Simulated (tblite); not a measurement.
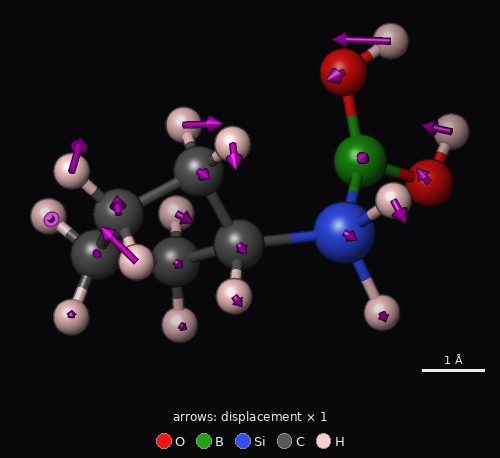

A relaxation of C5H13BO2Si. The starting structure is drawn; purple arrows show the displacements, at their true length. The two geometries are superimposed by the best rigid fit.

The picture is a ball-and-stick view, seen at a tilt.

The calculation used GFN2-xTB geometry optimisation, gas phase in tblite. 

Atoms of which element are displaced furthest, and by how much?

Answer. Hydrogen: up to 0.97 Å, against 0.39 Å for oxygen.

What did the optimiser do to the structure, and how much energy did it gain?

Answer. The atom that moves furthest after the best rigid fit is an H atom (0.97 Å). Largest moves by element: H 0.97 Å, O 0.39 Å, C 0.38 Å, B 0.26 Å, Si 0.26 Å. Some distances before and after: B–O 1.481 → 1.355 Å, C–Si 1.810 → 1.914 Å, B–Si 1.918 → 1.974 Å, C–C 1.496 → 1.528 Å. Among the angles between lasting bonds that change: B–O–H 108.6° → 118.2°, B–O–H 109.6° → 118.3°, C–C–C 97.2° → 104.4°. Among other motions, torsion angles change about C–C by about 25°, C–C by about 25°, C–C by about 20°. After 98 geometry steps the energy has fallen by 1.371 eV. Cost: 0.91 s on 1 thread of Intel(R) Xeon(R) Platinum 8488C (shared host).
